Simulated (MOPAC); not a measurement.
Run report: CH$_{4}$ClGeS (charge +1), single-point calculation

System: CH$_{4}$ClGeS, charge +1.
Method: PM6-DH+, closed shell, dispersion DH+, COSMO solvent dichloromethane (MOPAC 23.2.5).

The geometry is that of the parent species in another charge or spin state. The geometry comes from this level: GFN2-xTB.

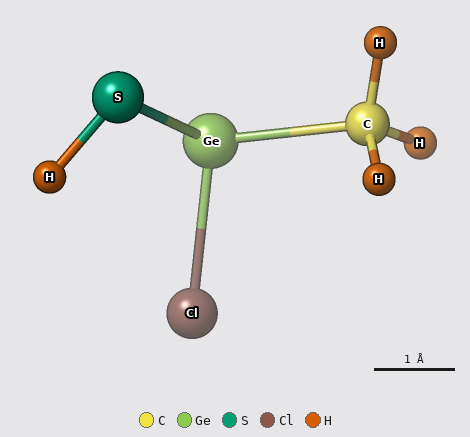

Fig. 1: The structure as given in the input (ball-and-stick view, seen at a tilt). Sticks mark near contacts.

## Input (calc.mop)
```
charge=1 camp-king 1scf damp=1.0 eps=8.93 pl itry=400 pm6-dh+ aux(precision=6) t=10m threads=1
job CH4ClGeS

C
Ge 1 r2
S 2 r3 1 a3
Cl 2 r4 1 a4 3 d4
H 1 r5 2 a5 4 d5
H 1 r6 5 a6 2 d6
H 1 r7 6 a7 5 d7
H 3 r8 2 a8 1 d8

r2 2.067413
r3 2.304415
a3 102.399350
r4 2.181606
a4 102.924260
d4 -107.446340
r5 1.085456
a5 106.271730
d5 -47.387110
r6 1.084271
a6 110.366930
d6 -119.135870
r7 1.084136
a7 110.429880
d7 122.435650
r8 1.323233
a8 94.191240
d8 -136.412330
```

Launched with:
```bash
mopac calc.mop
```

## The program's output
```
MOPAC v23.2.5
PM6-DH+ CALCULATION RESULTS

 *  PM6-DH+    - CORRECT DISPERSION AND HYDROGEN BOND TERMS USING PM6-DH+
 *
 *
 *
 *                 CHARGE ON SYSTEM = +1
 *
 *
 *
 *  EPS=8.93   - USE COSMO IMPLICIT SOLVATION MODEL
 *  CAMP,KING- THE CAMP-KING CONVERGER TO BE USED
 *  1SCF       - DO 1 SCF AND THEN STOP
 *  THREADS=1  - MULTI-THREADING NOT USED
 *  ITRY=      - DO A MAXIMUM OF   400 ITERATIONS FOR SCF
 *  DAMP=      - DAMP SCF OSCILLATIONS USING DAMP=  1.00
 *  AUX        - OUTPUT AUXILIARY INFORMATION
 *  PL         - MONITOR CONVERGENCE IN DENSITY MATRIX
charge=1 camp-king 1scf damp=1.0 eps=8.93 pl itry=400 pm6-dh+ aux(precision=6) t=10m threads=1 SYMMETRY
 job CH4ClGeS

  ATOM    CHEMICAL      BOND LENGTH      BOND ANGLE     TWIST ANGLE
 NUMBER    SYMBOL       (ANGSTROMS)      (DEGREES)       (DEGREES)
   (I)                     NA:I           NB:NA:I       NC:NB:NA:I       NA    NB    NC
     1       C          0.00000000       0.0000000       0.0000000        0     0     0
     2      Ge          2.06741300  *    0.0000000       0.0000000        1     0     0
     3       S          2.30441500  *  102.3993500  *    0.0000000        2     1     0
     4      Cl          2.18160600  *  102.9242600  * -107.4463400  *     2     1     3
     5       H          1.08545600  *  106.2717300  *  -47.3871100  *     1     2     4
     6       H          1.08427100  *  110.3669300  * -119.1358700  *     1     5     2
     7       H          1.08413600  *  110.4298800  *  122.4356500  *     1     6     5
     8       H          1.32323300  *   94.1912400  * -136.4123300  *     3     2     1

          CARTESIAN COORDINATES

    NO.       ATOM           X           Y           Z

     1         C          0.0000      0.0000      0.0000
     2        Ge          2.0674      0.0000      0.0000
     3         S          2.5622      2.2507      0.0000
     4        Cl          2.5554     -0.6375     -2.0285
     5         H         -0.3041      0.5201     -0.9029
     6         H         -0.3694     -1.0194     -0.0091
     7         H         -0.3583      0.5245      0.8786
     8         H          3.5166      2.1399     -0.9099

 "Third-Generation Hydrogen-Bonding Corrections for Semiempirical QM Methods and Force Fields"

           Empirical Formula: C H4 Ge S Cl  =     8 atoms

      MOLECULAR POINT GROUP   :   C1

      RHF CALCULATION, NO. OF DOUBLY OCCUPIED LEVELS = 12

          *********************************************
          *                                           *
          *                 WARNING                   *
          *                                           *
          *********************************************

          Dispersion parameters missing for Germanium

          *********************************************
          *                                           *
          *              END OF WARNING               *
          *                                           *
          *********************************************

 ITERATION   1 PLS= 0.100E+01 0.000E+00 ENERGY     2411.413550 DELTAE 2311.4135500
 ITERATION   2 PLS= 0.121E+01 0.000E+00 ENERGY      220.264573 DELTAE-2191.1489771
 ITERATION   3 PLS= 0.783E-01 0.000E+00 ENERGY      201.146406 DELTAE  -19.1181674
 ITERATION   4 PLS= 0.643E-01 0.000E+00 ENERGY      108.313868 DELTAE  -92.8325375
 ITERATION   5 PLS= 0.137E+00 0.000E+00 ENERGY      188.095683 DELTAE   79.7818145
 ITERATION   6 PLS= 0.781E-01 0.000E+00 ENERGY      176.808087 DELTAE  -11.2875961
 ITERATION   7 PLS= 0.270E-01 0.000E+00 ENERGY      176.008466 DELTAE   -0.7996209
 ITERATION   8 PLS= 0.738E-02 0.000E+00 ENERGY      176.317573 DELTAE    0.3091074
 ITERATION   9 PLS= 0.774E-02 0.000E+00 ENERGY      176.206959 DELTAE   -0.1106137
 ITERATION  10 PLS= 0.165E-02 0.000E+00 ENERGY      176.182368 DELTAE   -0.0245910
 ITERATION  11 PLS= 0.332E-03 0.000E+00 ENERGY      176.185050 DELTAE    0.0026815
 ITERATION  12 PLS= 0.669E-02 0.000E+00 ENERGY      176.155094 DELTAE   -0.0299556
 ITERATION  13 PLS= 0.325E-03 0.000E+00 ENERGY      176.153808 DELTAE   -0.0012863
 ITERATION  14 PLS= 0.652E-03 0.000E+00 ENERGY      176.152361 DELTAE   -0.0014473
 ITERATION  15 PLS= 0.194E-03 0.000E+00 ENERGY      176.152034 DELTAE   -0.0003269
 ITERATION  16 PLS= 0.290E-03 0.000E+00 ENERGY      176.144054 DELTAE   -0.0079797
 ITERATION  17 PLS= 0.742E-03 0.000E+00 ENERGY      176.151561 DELTAE    0.0075071
 ITERATION  18 PLS= 0.228E-03 0.000E+00 ENERGY      176.151336 DELTAE   -0.0002256
 ITERATION  19 PLS= 0.103E-03 0.000E+00 ENERGY      176.151135 DELTAE   -0.0002010
 ITERATION   1 PLS= 0.103E-04 0.000E+00 ENERGY      121.566091 DELTAE   21.5660913
 ITERATION   2 PLS= 0.185E-01 0.000E+00 ENERGY      120.440264 DELTAE   -1.1258271
 ITERATION   3 PLS= 0.153E-01 0.000E+00 ENERGY      119.719391 DELTAE   -0.7208731
 ITERATION   4 PLS= 0.128E-01 0.000E+00 ENERGY      112.045331 DELTAE   -7.6740605
 ITERATION   5 PLS= 0.439E-01 0.000E+00 ENERGY      118.875723 DELTAE    6.8303922
 ITERATION   6 PLS= 0.595E-01 0.000E+00 ENERGY      116.931633 DELTAE   -1.9440900
 ITERATION   7 PLS= 0.954E-02 0.000E+00 ENERGY      117.967239 DELTAE    1.0356062
 ITERATION   8 PLS= 0.767E-02 0.000E+00 ENERGY      117.798004 DELTAE   -0.1692351
 ITERATION   9 PLS= 0.497E-02 0.000E+00 ENERGY      117.778274 DELTAE   -0.0197302
 ITERATION  10 PLS= 0.930E-03 0.000E+00 ENERGY      117.765185 DELTAE   -0.0130883
 ITERATION  11 PLS= 0.203E-03 0.000E+00 ENERGY      117.769653 DELTAE    0.0044676
 ITERATION  12 PLS= 0.176E-02 0.000E+00 ENERGY      117.763658 DELTAE   -0.0059952
 ITERATION  13 PLS= 0.223E-03 0.000E+00 ENERGY      117.762489 DELTAE   -0.0011691
 ITERATION  14 PLS= 0.299E-03 0.000E+00 ENERGY      117.762096 DELTAE   -0.0003921
 ITERATION  15 PLS= 0.114E-03 0.000E+00 ENERGY      117.761869 DELTAE   -0.0002278
 ITERATION  16 PLS= 0.136E-03 0.000E+00 ENERGY      117.755648 DELTAE   -0.0062207
 ITERATION  17 PLS= 0.482E-03 0.000E+00 ENERGY      117.761590 DELTAE    0.0059417
 ITERATION  18 PLS= 0.110E-03 0.000E+00 ENERGY      117.761458 DELTAE   -0.0001318
 ITERATION  19 PLS= 0.527E-04 0.000E+00 ENERGY      117.761300 DELTAE   -0.0001578

 -------------------------------------------------------------------------------
 charge=1 camp-king 1scf damp=1.0 eps=8.93 pl itry=400 pm6-dh+ aux(precision=6) t=10m threads=1 SYMMETRY
 job CH4ClGeS

     1SCF WAS SPECIFIED, SO BFGS WAS NOT USED
     SCF FIELD WAS ACHIEVED

                              PM6-DH+ CALCULATION

          FINAL HEAT OF FORMATION =        117.76138 KCAL/MOL =     492.71360 KJ/MOL
          VAN DER WAALS AREA      =        138.26 SQUARE ANGSTROMS

          DIELECTRIC ENERGY       =         -2.74895 EV
          COSMO AREA              =        138.26 SQUARE ANGSTROMS
          COSMO VOLUME            =        134.76 CUBIC ANGSTROMS

          IONIZATION POTENTIAL    =         10.832221 EV
          HOMO LUMO ENERGIES (EV) =        -10.832 -3.828
          NO. OF FILLED LEVELS    =         12
          MOLECULAR WEIGHT        =        156.1456         POINT GROUP:  C1

          MOLECULAR DIMENSIONS (Angstroms)

            Atom       Atom       Distance
            H     8    H     6     5.08849
            H     7   Cl     4     3.77060
            H     5   Ge     2     2.14532

          SCF CALCULATIONS        =          2

          WALL-CLOCK TIME         =      0.055 SECONDS
          COMPUTATION TIME        =      0.055 SECONDS

  ATOM    CHEMICAL      BOND LENGTH      BOND ANGLE     TWIST ANGLE
 NUMBER    SYMBOL       (ANGSTROMS)      (DEGREES)       (DEGREES)
   (I)                     NA:I           NB:NA:I       NC:NB:NA:I       NA    NB    NC
     1       C          0.00000000       0.0000000       0.0000000        0     0     0
     2      Ge          2.06741300  *    0.0000000       0.0000000        1     0     0
     3       S          2.30441500  *  102.3993500  *    0.0000000        2     1     0
     4      Cl          2.18160600  *  102.9242600  * -107.4463400  *     2     1     3
     5       H          1.08545600  *  106.2717300  *  -47.3871100  *     1     2     4
     6       H          1.08427100  *  110.3669300  * -119.1358700  *     1     5     2
     7       H          1.08413600  *  110.4298800  *  122.4356500  *     1     6     5
     8       H          1.32323300  *   94.1912400  * -136.4123300  *     3     2     1

                             CARTESIAN COORDINATES

   1    C        0.000000000     0.000000000     0.000000000
   2   Ge        2.067413000     0.000000000     0.000000000
   3    S        2.562226776     2.250663862     0.000000000
   4   Cl        2.555357164    -0.637502785    -2.028522968
   5    H       -0.304137284     0.520055182    -0.902916302
   6    H       -0.369350994    -1.019382697    -0.009075311
   7    H       -0.358276610     0.524510141     0.878565791
   8    H        3.516577687     2.139866635    -0.909881248

           Empirical Formula: C H4 Ge S Cl  =     8 atoms

      MOLECULAR POINT GROUP   :   C1

                  EIGENVALUES
 -30.72703 -27.65378 -25.62684 -17.89309 -15.43343 -15.19238 -14.48657 -13.00891
 -12.85458 -12.59569 -11.34253 -10.83222  -3.82826  -1.49404  -1.26847  -0.54334
  -0.10681   0.55540   0.72098   0.78002   0.90049   2.79543   4.72252   4.78365
   5.68176  88.78173  89.02073  89.04307  90.01034  90.01261

              NET ATOMIC CHARGES AND DIPOLE CONTRIBUTIONS

  ATOM NO.   TYPE          CHARGE      No. of ELECS.   s-Pop       p-Pop       d-Pop
    1          C          -0.642497        4.6425     1.13448     3.50802
    2         Ge           1.478993        2.5210     1.26062     1.26039
    3          S          -0.422844        6.4228     1.93204     4.32587     0.16493
    4         Cl          -0.325503        7.3255     1.99757     5.32426     0.00367
    5          H           0.221073        0.7789     0.77893
    6          H           0.214254        0.7857     0.78575
    7          H           0.211410        0.7886     0.78859
    8          H           0.265114        0.7349     0.73489
 DIPOLE           X         Y         Z       TOTAL
 POINT-CHG.    -1.108    -2.405     4.178     4.947
 HYBRID         0.674     0.684     0.117     0.967
 SUM           -0.435    -1.722     4.296     4.648

          ATOMIC ORBITAL ELECTRON POPULATIONS

     Atom    s        px        py        pz      x^2-y^2     xz        z^2       yz        xy
    1  C   1.13448   1.04494   1.23532   1.22776
    2 Ge   1.26062   0.50989   0.37667   0.37382
    3  S   1.93204   1.51337   1.24451   1.56799   0.04123   0.05298   0.01296   0.03085   0.02691
    4 Cl   1.99757   1.94463   1.91908   1.46054   0.00018   0.00075   0.00171   0.00092   0.00012
    5  H   0.77893
    6  H   0.78575
    7  H   0.78859
    8  H   0.73489

 *                    *
 * JOB ENDED NORMALLY *
 *                    *

 TOTAL JOB TIME:             0.05 SECONDS

 == MOPAC DONE ==
```

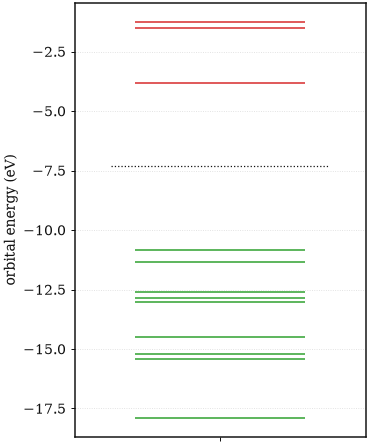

Fig. 2: Orbital energies near the frontier; the dotted line parts filled from empty levels, and levels within 0.02 eV of each other stand side by side. Highest filled −10.83 eV, lowest empty −3.83 eV, 7.00 eV apart.

## Key numbers

```csv
quantity,value
outcome,converged
heat of formation,117.76 kcal/mol
basis functions,30
HOMO,−10.83 eV
LUMO,−3.83 eV
hardware,"1 thread of Arm Neoverse V1, 24 GiB of memory available, shared host"
peak memory,0.075 GiB
```

## Remarks

MOPAC's energies along a path are heats of formation.
